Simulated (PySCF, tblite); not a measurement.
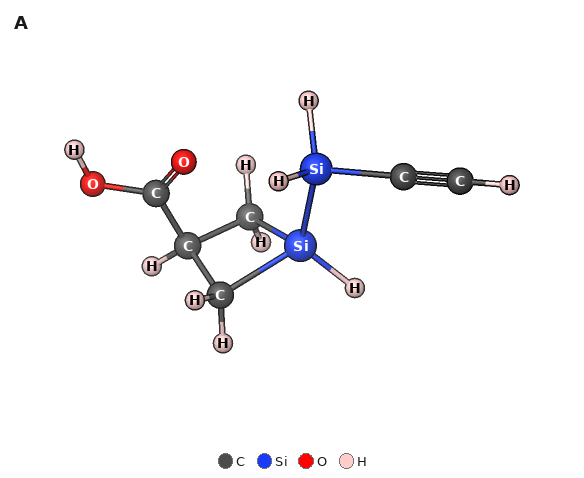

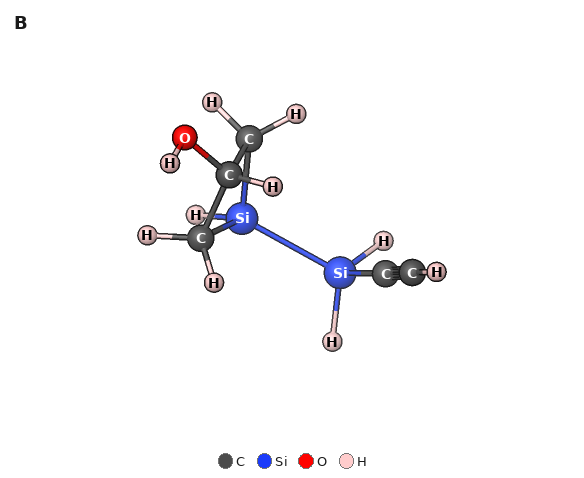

Two related species, optimised with GFN2-xTB; properties computed with PySCF 2.14.0. Both: charge 0, singlet.

> Identify both.

A is C6H10O2Si2 (C#C[SiH2][Si@H]1C[C@@H](C(=O)O)C1), B is C5H10OSi2 (C#C[SiH2][Si@H]1C[C@H](O)C1).

Compare them. With PBE0/pcSseg-1: dipole moment (D), HOMO–LUMO gap (eV), HOMO energy (Kohn–Sham orbital) (eV).

```csv
quantity,A,B
dipole moment (D),2.16,1.34
HOMO–LUMO gap (eV),6.84,6.99
HOMO energy (Kohn–Sham orbital) (eV),−7.45,−7.36
```

Each is one conformer, and GFN2-xTB frequency runs at these geometries show minima.

The geometry is semi-empirical. Around Si such bond lengths and angles can be off by a tenth of an ångström or more and by several degrees, and values that hang on the shape move with them.

Timing: 4 timed runs behind this (inputs of 18 to 20 atoms) took 1.3 to 96 s of wall time each, on one thread of Arm Neoverse N1. The hosts were shared with other jobs.
